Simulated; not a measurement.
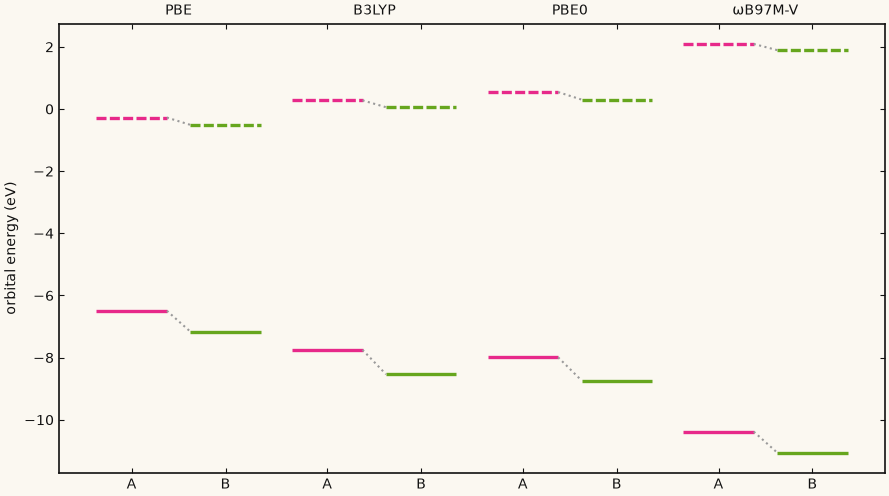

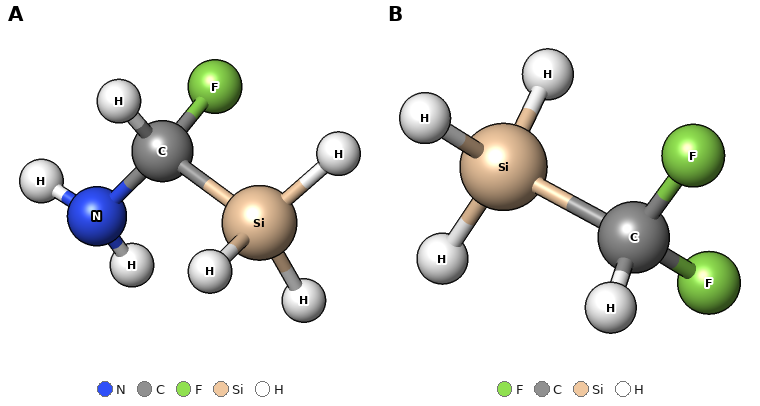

One change: A, CH₆FNSi (SMILES N[C@H](F)[SiH3]), becomes B, CH₄F₂Si (SMILES FC(F)[SiH3]). NH₂ on C is replaced by F. HOMO (solid) and LUMO (dashed) computed in def2-TZVPP at PBE0-D4/def2-TZVP geometries, both minima by their frequencies, gas phase. Empty levels above zero depend strongly on the basis.

What does the change do to HOMO and LUMO?

Answer. PBE: the HOMO falls by 0.67 eV, the LUMO falls by 0.24 eV, and the separation goes from 6.22 to 6.65 eV. B3LYP: the HOMO falls by 0.79 eV, the LUMO falls by 0.22 eV, and the separation goes from 8.03 to 8.59 eV. PBE0: the HOMO falls by 0.75 eV, the LUMO falls by 0.24 eV, and the separation goes from 8.54 to 9.04 eV. ωB97M-V: the HOMO falls by 0.67 eV, the LUMO falls by 0.20 eV, and the separation goes from 12.48 to 12.95 eV.

Do the functionals agree on the effect?

Answer. They agree on the direction for both levels; the HOMO shift lies between −0.79 and −0.67 eV and the LUMO shift between −0.24 and −0.20 eV, while the separations themselves differ by up to 6.3 eV between functionals.
